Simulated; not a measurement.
# How strongly the parts of twisted Janus MoSSe bilayer, 38.21° (42 atoms) bind, part 2 of 3

Aim: the interaction energy between the two parts of twisted Janus MoSSe bilayer, 38.21° (42 atoms) and its distance dependence.

Kohn-Sham DFT, RPBE+D3(BJ), PAW (set soft_2), plane waves.

So far. Step 2 (Single point at the start): The r.m.s. force at the start is 0.35 eV/Å. Step 3 (Relaxation): The relaxation converged after 5 steps, 0.886 eV below its start, with a largest force component of 0.010 eV/Å.

### 4. Single point at the relaxed geometry

One more single point at the end of the walk gives the fuller output and checks the residual forces.

File input.yaml:

```yaml
crystal:
  lattice:
    - [8.5193, 0.0, 0.0]
    - [-4.25965, 7.37793, 0.0]
    - [0.0, 0.0, 23.69]
  atoms:
    - { symbol: Mo, position: [0.1906, 0.23658, 0.37861] }
    - { symbol: S, position: [0.23641, 0.04349, 0.44211] }
    - { symbol: Se, position: [0.23747, 0.04613, 0.30841] }
    - { symbol: Mo, position: [0.3329, 0.66693, 0.37997] }
    - { symbol: S, position: [0.37681, 0.47163, 0.44256] }
    - { symbol: Se, position: [0.37907, 0.47691, 0.30896] }
    [... 30 atom lines left out ...]
    - { symbol: Mo, position: [0.76345, 0.80921, 0.62842] }
    - { symbol: S, position: [0.80761, 0.04586, 0.6918] }
    - { symbol: Se, position: [0.80613, 0.04372, 0.55807] }
    - { symbol: Mo, position: [0.90756, 0.52486, 0.6284] }
    - { symbol: S, position: [0.9541, 0.76234, 0.6918] }
    - { symbol: Se, position: [0.95624, 0.763, 0.55806] }
kpoints:
  mp_grid: { grid: [3, 3, 1] }
hamiltonian:
  xc: rpbe
  dispersion: d3bj
scf:
  occupations: { method: gaussian, width: 0.025 }
output:
  forces: true
  populations: true
  dos:
    method: { smearing: { sigma: 0.08 } }
    de: 0.1
    projected:
      site_lists:
        Mo: [Mo]
        S: [S]
        Se: [Se]
        layer_1: [0, 1, 2, 3, 4, 5, 6, 7, 8, 9, 10, 11, 12, 13, 14, 15, 16, 17, 18, 19, 20]
        layer_2: [21, 22, 23, 24, 25, 26, 27, 28, 29, 30, 31, 32, 33, 34, 35, 36, 37, 38, 39, 40, 41]
  eigenvalues: true
  write_density: true
  write_potential: true
  volumetric_format: npy
  elf: true
```

Command:

```console
> dft run input.yaml --threads 8 --pin off --max-ram 15872MiB --backend cpu --events-out ev --progress --plain --runs-dir out
```

Numbers of over 12 decimals in the logs are rounded to 6 here.

The program printed:

```text
[...]
Crystal: 42 atoms, lattice volume = 1489.030 Å³
Basis set: ecut = 420 eV, 29173 PW (Γ), exchange–correlation on 120×120×320 points (8 copies of the dense FFT grid, shifted against one another)
Bands: 303, of which v1, the nominal top of the filled ones, is band 252 counted from 1 (251 counted from 0)
Symmetry: 1 space group operations
[...]
k-points: 5 of 9 (time reversal used)
[...]
SCF iter   1: F=—  HF=-158927.604374 eV  |F-HF|=—  |Δ(HF+E_count)|=         —  Δρ=4.53e-3  dr2=8.05e-1  ethr=1.77e-3  ⟨swp⟩=7.4  Hψ=6168  notcnv=0  defer=40
[...]
SCF iter  13: F=-158927.629545 eV  HF=-158927.629545 eV  |F-HF|=2.57e-8  |Δ(HF+E_count)|=   8.21e-8  Δρ=1.64e-6  dr2=9.31e-8  ethr=1.98e-11  ⟨swp⟩=19.0  Hψ=12723  notcnv=0
SCF 1 converged in 13 iterations: F = -158927.629545 eV  dr2 = 9.31e-8
[...]
SCF converged after 13 iterations
Free energy (F): -158927.629545 eV
[...]
Internal energy: -158927.629545 eV  (E = F + TS)
E sigma→0 (E₀):  -158927.629545 eV
Fermi energy:    4.541284 eV
[...]
--- Forces (eV/Å), atoms counted from 1 ---
  atom   1  Mo     0.00128994    -0.00180352     0.00091087
  atom   2  S      0.00155035     0.00098731     0.00082371
  atom   3  Se    -0.00048025     0.00019447     0.00069949
  atom   4  Mo     0.00035649    -0.00011225    -0.00183469
  atom   5  S      0.00840842    -0.00518147    -0.00136190
  atom   6  Se     0.00074649    -0.00133435     0.00028104
  atom   7  Mo     0.00066073    -0.00048042     0.00236593
  atom   8  S      0.00053374     0.01018701    -0.00303418
  atom   9  Se     0.00084918     0.00115203     0.00040230
  atom  10  Mo    -0.00024182    -0.00014543     0.00251681
  atom  11  S     -0.00027098    -0.00000687     0.01225435
  atom  12  Se     0.00054670     0.00048485     0.00066864
  atom  13  Mo     0.00107182     0.00169298     0.00053169
  atom  14  S     -0.00108794    -0.00151677    -0.00040428
[...]
atom  41  S      0.00113683     0.00021712    -0.00459686
  atom  42  Se     0.00028960    -0.00003509    -0.00158462
  max |Σ_I F_I| component: 1.99e-4 eV/Å
--- Band table (eV; the first three rows and the last of 5) ---
[...]
--- Löwdin populations: 42 sites ---
  site symbol       q [e]
     0     Mo     13.7505
     1      S      6.0678
     2     Se     16.0090
[...]
41     Se     16.0010
  spilling = 0.005280 (of n_electrons = 504.000000)
```

The job ended after 2.6 min (8 threads of Arm Neoverse N1, shared host; peak memory 8.7 GiB; 20 min of CPU time).

Read from the output:

```yaml
free_energy: -158927.6295 eV
free_energy_per_atom: -3783.9912 eV/atom
scf_cycles: 13
r_m_s_force_component: 0.00268 eV/Å
longest_force: 0.01226 eV/Å
fermi_energy: 4.541 eV
spacing_of_highest_filled_and_lowest_empty_level: 0.4203 eV
spilling_of_the_projection: 0.00528
```

Löwdin charges by element (they lack the spilled electrons, 0.063 e an atom on average):

```
element  coordination  atoms  mean charge (e)  spread    least     most
     Mo           all     14            0.254  0.0034    0.249    0.259
      S           all     14          -0.0621  0.0081  -0.0696  -0.0385
     Se           all     14           -0.002  0.0075  -0.0144   0.0191
```

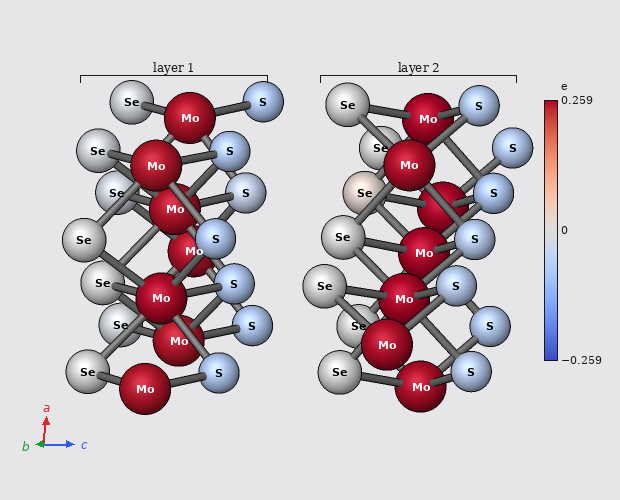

Atoms coloured by Löwdin charge.

By region:

```
 region  atoms  mean length of the force (eV/Å)
layer 1     21                            0.003
layer 2     21                            0.004
```

States in the cell by windows of 1 eV, zero at the Fermi level; the larger projections on atomic orbitals stand beside the total:

```
from (eV)  to (eV)  total  layer 1  layer 2  Mo d   S p  Se p   S s
      -18      -16    0.0      0.0      0.0   0.0   0.0   0.0   0.0
      -16      -15    4.9      3.3      1.5   0.1   0.1   0.1   0.8
      -15      -14   14.2      9.6      4.6   0.8   0.2   0.4   4.1
      -14      -13   33.2     15.0     18.1   3.9   0.4   0.4  14.0
      -13      -12    3.8      0.0      3.7   0.7   0.0   0.0   2.7
      -12       -8    0.0      0.0      0.0   0.0   0.0   0.0   0.0
       -8       -7    4.0      3.5      0.5   0.9   1.3   1.4   0.1
       -7       -6   27.2     16.0     10.9   7.8   7.9   9.7   0.3
       -6       -5   28.6     15.3     12.9   8.0  10.1   8.0   0.5
       -5       -4   39.3     19.5     19.3  12.8  13.2  10.6   0.8
       -4       -3   33.7     16.6     16.6  11.9  10.7   9.7   0.3
       -3       -2   34.4     15.9     17.9  11.7   8.4  12.7   0.4
       -2       -1   26.7      9.2     17.0  14.1   6.6   4.7   0.3
       -1        0    2.1      0.7      1.5   1.2   0.5   0.4   0.0
        0        1   15.8     13.4      2.0  10.5   1.6   2.8   0.0
        1        2   48.7     22.4     24.6  28.9   8.1   8.4   0.6
```

The curve was stored every 0.100 eV, coarse against its broadening of 0.08 eV, so these counts are rough.

The stored curve holds about 252 of the 504 electrons; the rest, give or take the few that broadening carries across the Fermi level, lie in deeper levels below its range.

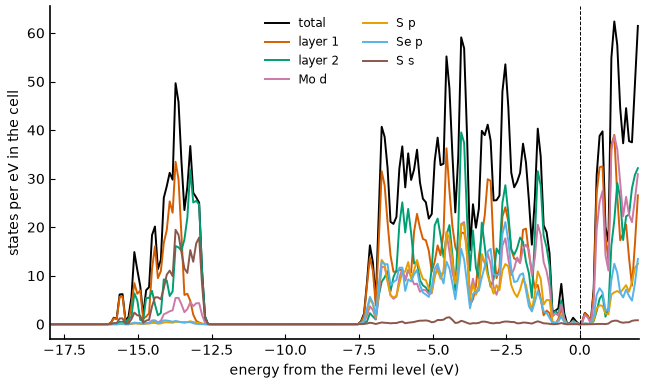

Total and projected density of states, with the broadening of the input.

The levels nearest the highest filled one (over half full), pooled over k-points and spins:

```
level less the highest filled one (eV)  occupation
                                -0.853           2
                                -0.630           2
                                -0.421           2
                                -0.421           2
                                -0.421           2
                                     0           2
                                 0.420           0
                                 0.752           0
                                 0.752           0
                                 0.752           0
                                 0.789           0
                                 0.804           0
```

Planar average of the electrostatic potential energy along the normal, with the Fermi level as zero, after a running mean with a triangular window 4 Å wide at its base:

```
height (Å)  potential energy (eV)
       0.0                   4.49
       0.9                   4.40
       1.9                   4.30
       2.8                   4.21
       3.7                   4.10
       4.7                   3.69
       5.6                   1.90
       6.7                  -2.39
       7.6                  -7.23
       8.4                 -11.14
       9.5                 -11.58
      10.4                  -7.70
      11.3                  -3.08
      12.3                  -2.14
      13.2                  -5.39
      14.1                  -9.61
      15.1                 -11.60
      16.0                  -8.52
      16.9                  -2.95
      17.9                   2.50
      18.8                   4.60
      19.8                   4.87
      20.7                   4.79
      21.6                   4.70
      22.7                   4.60
      23.5                   4.51
```

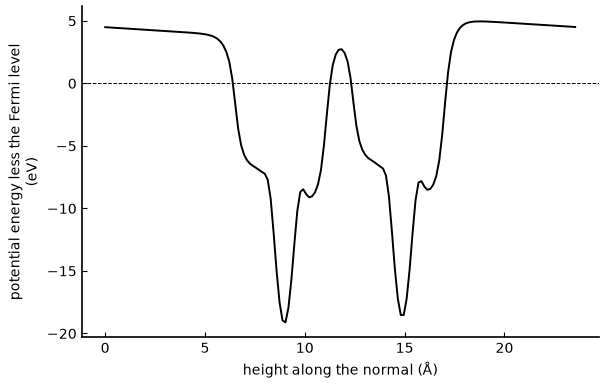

Planar average of the electrostatic potential energy; the dashed line is the Fermi level.

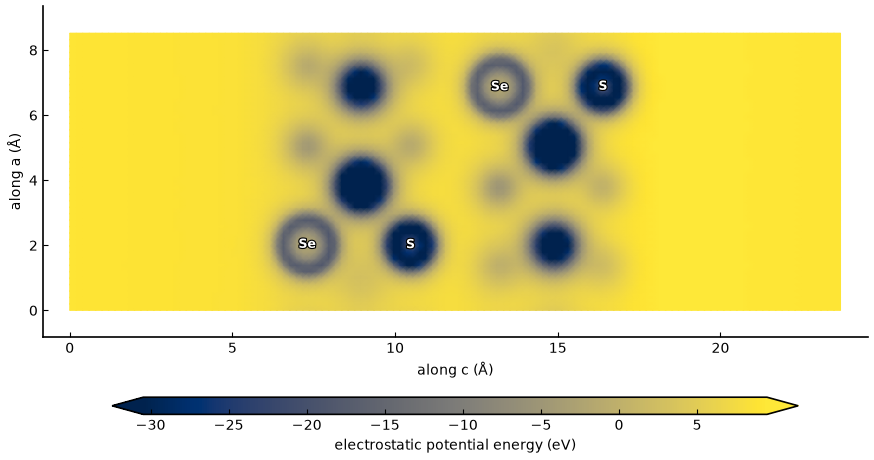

Electrostatic potential energy in the ca plane at fractional y = 0.043, with atoms of S and Se within 0.2 Å of it. With pseudopotentials it is smooth inside the atoms' cores, unlike the true potential.

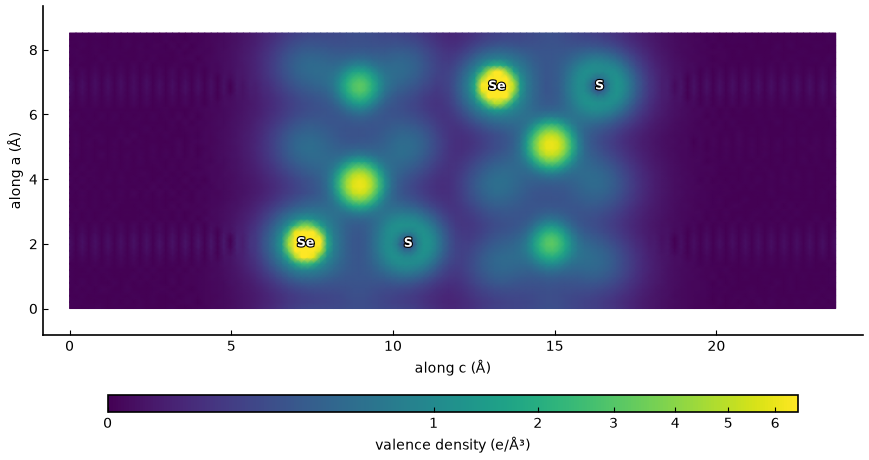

Valence density in the ca plane at fractional y = 0.043, with atoms of S and Se within 0.2 Å of it. It is the smooth field of the valence electrons, not physical close to the nuclei. The colour scale is stretched toward low values.

The highest filled and lowest empty levels differ by 0.420 eV (on the run's k-points); a semilocal functional tends to put such gaps too low. Mean Löwdin charges: Mo +0.25, S -0.06, Se -0.00 e (they miss 0.53 % of the electrons, so they add up to more than the cell's charge). Charges this small depend on the projection, at times even in sign. The largest share in the top eV of filled states is Mo d (56 % of the projected weight), and in the lowest eV of empty states Mo d (67 % of the projected weight). The potential slopes across the vacuum by 0.10 eV/Å: the slab bears a dipole, and with periodic images along the normal there is no flat vacuum level to read.

### 5. The lower part alone

The lower part (layer 1) is solved alone, atoms held, in the same cell.

File input.yaml:

```yaml
crystal:
  lattice:
    - [8.5193, 0.0, 0.0]
    - [-4.25965, 7.37793, 0.0]
    - [0.0, 0.0, 23.69]
  atoms:
    - { symbol: Mo, position: [0.1906, 0.23658, 0.37861] }
    - { symbol: S, position: [0.23641, 0.04349, 0.44211] }
    - { symbol: Se, position: [0.23747, 0.04613, 0.30841] }
    - { symbol: Mo, position: [0.3329, 0.66693, 0.37997] }
    - { symbol: S, position: [0.37681, 0.47163, 0.44256] }
    - { symbol: Se, position: [0.37907, 0.47691, 0.30896] }
    [... 9 atom lines left out ...]
    - { symbol: Mo, position: [0.90699, 0.38291, 0.3787] }
    - { symbol: S, position: [0.95632, 0.19387, 0.44211] }
    - { symbol: Se, position: [0.9537, 0.19229, 0.30841] }
    - { symbol: Mo, position: [0.04486, 0.80923, 0.37861] }
    - { symbol: S, position: [0.09368, 0.62301, 0.44256] }
    - { symbol: Se, position: [0.09671, 0.62075, 0.30896] }
kpoints:
  mp_grid: { grid: [3, 3, 1] }
hamiltonian:
  xc: rpbe
  dispersion: d3bj
scf:
  occupations: { method: gaussian, width: 0.025 }
output:
  forces: true
  eigenvalues: true
  write_density: true
  write_potential: true
  volumetric_format: npy
```

The program printed:

```text
[...]
Crystal: 21 atoms, lattice volume = 1489.030 Å³
Basis set: ecut = 420 eV, 29173 PW (Γ), exchange–correlation on 120×120×320 points (8 copies of the dense FFT grid, shifted against one another)
Bands: 152, of which v1, the nominal top of the filled ones, is band 126 counted from 1 (125 counted from 0)
Symmetry: 1 space group operations
[...]
k-points: 5 of 9 (time reversal used)
[...]
SCF iter   1: F=—  HF=-79462.373478 eV  |F-HF|=—  |Δ(HF+E_count)|=         —  Δρ=3.11e-3  dr2=1.92e-1  ethr=1.77e-3  ⟨swp⟩=8.0  Hψ=3177  notcnv=0  defer=4
[...]
SCF iter  10: F=—  HF=-79462.413503 eV  |F-HF|=—  |Δ(HF+E_count)|=   2.52e-9  Δρ=4.03e-6  dr2=7.07e-7  ethr=5.00e-10  ⟨swp⟩=2.0  Hψ=940  notcnv=0  defer=96
SCF iter  11: F=-79462.413503 eV  HF=-79462.413503 eV  |F-HF|=1.75e-8  |Δ(HF+E_count)|=   4.79e-8  Δρ=1.15e-6  dr2=3.74e-8  ethr=3.97e-11  ⟨swp⟩=17.4  Hψ=6141  notcnv=0
SCF 1 converged in 11 iterations: F = -79462.413503 eV  dr2 = 3.74e-8
[...]
SCF converged after 11 iterations
Free energy (F): -79462.413503 eV
[...]
Internal energy: -79462.413503 eV  (E = F + TS)
E sigma→0 (E₀):  -79462.413503 eV
Fermi energy:    -0.249628 eV
[...]
Σ components = -79462.413503   (vs F -79462.413503, Δ=0.00e0)
--- Forces (eV/Å), atoms counted from 1 ---
  atom   1  Mo    -0.03389656    -0.00336282    -0.01670455
  atom   2  S     -0.04938119     0.20823755    -0.00940006
  atom   3  Se    -0.00586980    -0.00701182    -0.00972935
  atom   4  Mo     0.00042442    -0.00014743    -0.23123357
[...]
atom  21  Se     0.00578885     0.01308147    -0.00208319
  max |Σ_I F_I| component: 1.17e-4 eV/Å
--- Band table (eV; the first three rows and the last of 5) ---
[...]
```

Elapsed: 46 s, on 8 threads; peak memory 4.7 GiB.

### 6. The upper part alone

The upper part (layer 2) is solved alone in the same way.

input.yaml, the sections that differ from step 5:

```yaml
crystal:
  lattice:
    - [8.5193, 0.0, 0.0]
    - [-4.25965, 7.37793, 0.0]
    - [0.0, 0.0, 23.69]
  atoms:
    - { symbol: Mo, position: [0.61669, 0.09243, 0.6284] }
    - { symbol: S, position: [0.66646, 0.33353, 0.69137] }
    - { symbol: Se, position: [0.66647, 0.33353, 0.56048] }
    - { symbol: Mo, position: [0.47513, 0.3833, 0.6284] }
    - { symbol: S, position: [0.52312, 0.62114, 0.69129] }
    - { symbol: Se, position: [0.52885, 0.62318, 0.55754] }
    [... 9 atom lines left out ...]
    - { symbol: Mo, position: [0.76345, 0.80921, 0.62842] }
    - { symbol: S, position: [0.80761, 0.04586, 0.6918] }
    - { symbol: Se, position: [0.80613, 0.04372, 0.55807] }
    - { symbol: Mo, position: [0.90756, 0.52486, 0.6284] }
    - { symbol: S, position: [0.9541, 0.76234, 0.6918] }
    - { symbol: Se, position: [0.95624, 0.763, 0.55806] }
# kpoints, hamiltonian, scf, output: as in step 5
```

The program printed:

```text
Warning: at least one further symmetry operation maps every atom of the structure, as the run holds it, onto an atom to within 2.72e-5 (fractional), and is not used: no operation is sought that the atoms, as the run holds them, miss by more than 2.00e-5, twice crystal.symmetry.tolerance (1.0e-5). [...]
[...]
Crystal: 21 atoms, lattice volume = 1489.030 Å³
Basis set: ecut = 420 eV, 29173 PW (Γ), exchange–correlation on 120×120×320 points (8 copies of the dense FFT grid, shifted against one another)
Bands: 152, of which v1, the nominal top of the filled ones, is band 126 counted from 1 (125 counted from 0)
Symmetry: 1 space group operations
[...]
k-points: 5 of 9 (time reversal used)
[...]
SCF iter   1: F=—  HF=-79462.380484 eV  |F-HF|=—  |Δ(HF+E_count)|=         —  Δρ=3.12e-3  dr2=2.04e-1  ethr=1.77e-3  ⟨swp⟩=8.0  Hψ=3172  notcnv=0  defer=4
[...]
SCF iter  11: F=-79462.419508 eV  HF=-79462.419508 eV  |F-HF|=1.43e-8  |Δ(HF+E_count)|=   1.80e-8  Δρ=9.20e-7  dr2=3.15e-8  ethr=3.97e-11  ⟨swp⟩=8.0  Hψ=5235  notcnv=0
SCF 1 converged in 11 iterations: F = -79462.419508 eV  dr2 = 3.15e-8
[...]
SCF converged after 11 iterations
Free energy (F): -79462.419508 eV
[...]
Internal energy: -79462.419508 eV  (E = F + TS)
E sigma→0 (E₀):  -79462.419508 eV
Fermi energy:    -0.254794 eV
[...]
--- Forces (eV/Å), atoms counted from 1 ---
  atom   1  Mo     0.01333549     0.03429343     0.06420322
  atom   2  S      0.00010445    -0.00003335    -0.00429370
  atom   3  Se    -0.00090345    -0.00016548    -0.61380328
  atom   4  Mo     0.02285402    -0.03062557     0.06267699
  atom   5  S     -0.00043478     0.01037306     0.00312798
  atom   6  Se    -0.14572260    -0.23243169     0.04043269
  atom   7  Mo    -0.01090592    -0.02875728    -0.01262717
  atom   8  S     -0.00086188    -0.01162888     0.00706197
  atom   9  Se     0.14206234    -0.12723567     0.05495343
  atom  10  Mo     0.00209068    -0.00075711     0.15253154
  atom  11  S     -0.00842806    -0.00445707     0.00270061
  atom  12  Se     0.27456046    -0.00880791     0.03751086
  atom  13  Mo     0.02967271     0.00534759    -0.01340488
  atom  14  S      0.00831388    -0.00482812     0.00342399
[...]
atom  20  S     -0.00830466     0.00713667     0.00703962
  atom  21  Se    -0.18021165    -0.05948640     0.05833921
  max |Σ_I F_I| component: 9.07e-6 eV/Å
--- Band table (eV; the first three rows and the last of 5) ---
[...]
```

The job ended after 55 s (8 threads; peak memory 4.7 GiB; 7.1 min of CPU time).

The program notes that the atoms just miss a symmetry operation.

The whole (-158927.630 eV) less the lower (-79462.414 eV) and the upper part (-79462.420 eV) leaves -2.797 eV.

### 7. Upper part moved by +0.3 Å

Moving the upper part rigidly maps the well in which it sits.

File input.yaml:

```yaml
crystal:
  lattice:
    - [8.5193, 0.0, 0.0]
    - [-4.25965, 7.37793, 0.0]
    - [0.0, 0.0, 23.69]
  atoms:
    - { symbol: Mo, position: [0.1906, 0.23658, 0.37861] }
    - { symbol: S, position: [0.23641, 0.04349, 0.44211] }
    - { symbol: Se, position: [0.23747, 0.04613, 0.30841] }
    - { symbol: Mo, position: [0.3329, 0.66693, 0.37997] }
    - { symbol: S, position: [0.37681, 0.47163, 0.44256] }
    - { symbol: Se, position: [0.37907, 0.47691, 0.30896] }
    [... 30 atom lines left out ...]
    - { symbol: Mo, position: [0.76345, 0.80921, 0.64108] }
    - { symbol: S, position: [0.80761, 0.04586, 0.70446] }
    - { symbol: Se, position: [0.80613, 0.04372, 0.57073] }
    - { symbol: Mo, position: [0.90756, 0.52486, 0.64106] }
    - { symbol: S, position: [0.9541, 0.76234, 0.70446] }
    - { symbol: Se, position: [0.95624, 0.763, 0.57072] }
kpoints:
  mp_grid: { grid: [3, 3, 1] }
hamiltonian:
  xc: rpbe
  dispersion: d3bj
scf:
  occupations: { method: gaussian, width: 0.025 }
output:
  forces: true
  eigenvalues: true
```

The program printed:

```text
[...]
Crystal: 42 atoms, lattice volume = 1489.030 Å³
Basis set: ecut = 420 eV, 29173 PW (Γ), exchange–correlation on 120×120×320 points (8 copies of the dense FFT grid, shifted against one another)
Bands: 303, of which v1, the nominal top of the filled ones, is band 252 counted from 1 (251 counted from 0)
Symmetry: 1 space group operations
[...]
k-points: 5 of 9 (time reversal used)
[...]
SCF iter   1: F=—  HF=-158927.352014 eV  |F-HF|=—  |Δ(HF+E_count)|=         —  Δρ=4.47e-3  dr2=7.58e-1  ethr=1.77e-3  ⟨swp⟩=7.2  Hψ=6141  notcnv=0  defer=52
[...]
SCF iter  13: F=-158927.395318 eV  HF=-158927.395318 eV  |F-HF|=2.27e-8  |Δ(HF+E_count)|=   1.74e-7  Δρ=1.53e-6  dr2=6.01e-8  ethr=1.98e-11  ⟨swp⟩=12.4  Hψ=6437  notcnv=0
SCF 1 converged in 13 iterations: F = -158927.395318 eV  dr2 = 6.01e-8
[...]
SCF converged after 13 iterations
Free energy (F): -158927.395318 eV
[...]
Internal energy: -158927.395318 eV  (E = F + TS)
E sigma→0 (E₀):  -158927.395318 eV
Fermi energy:    4.405543 eV
[...]
--- Forces (eV/Å), atoms counted from 1 ---
  atom   1  Mo    -0.01780158    -0.00277409     0.04099976
  atom   2  S     -0.03500279     0.12331741     0.12317090
  atom   3  Se    -0.00419864    -0.00429148    -0.00040649
  atom   4  Mo     0.00039756    -0.00011562    -0.07978061
  atom   5  S      0.08586836     0.13308427     0.12167825
  atom   6  Se    -0.00829689    -0.00044298     0.00302928
  atom   7  Mo    -0.00025852    -0.00536739    -0.04276079
  atom   8  S     -0.15865500     0.00785683     0.12090655
  atom   9  Se     0.00461529    -0.00713748     0.00314822
  atom  10  Mo    -0.00395301     0.00307212    -0.04239254
  atom  11  S      0.00060360    -0.00019597     0.58568192
  atom  12  Se     0.00053521     0.00052271     0.02004938
  atom  13  Mo     0.01139382    -0.01437597     0.04107358
  atom  14  S      0.12224528    -0.03098690     0.12085015
[...]
atom  41  S     -0.00364391     0.00489166    -0.00410973
  atom  42  Se    -0.10982661    -0.02904758    -0.11850882
  max |Σ_I F_I| component: 1.42e-4 eV/Å
--- Band table (eV; the first three rows and the last of 5) ---
[...]
```

Wall time 1.7 min (8 threads); peak memory 8.7 GiB; 14 min of CPU time.

Upper part moved by +0.3 Å: the energy stands 0.234 eV above that of the reference.

### 8. Upper part moved by -0.3 Å

Another point of the curve.

Input and log are left out; they have the form of those shown for this kind of step.

Wall time 93 s (8 threads of Arm Neoverse N1, shared host); peak memory 8.7 GiB; 12 min of CPU time.

Upper part moved by -0.3 Å: the energy stands 0.474 eV above that of the reference.

(Continued in part 3 of 3.)

[Logs are printed without paths, hosts, clocks, repeated set-up lines and the standing remarks that a program may print on its own settings, such as how far it seeks lower states.]

[Hosts, paths, dates, database ids (printed as entryN), source tags and the programs' standing remarks are cut or masked in the printed files.]
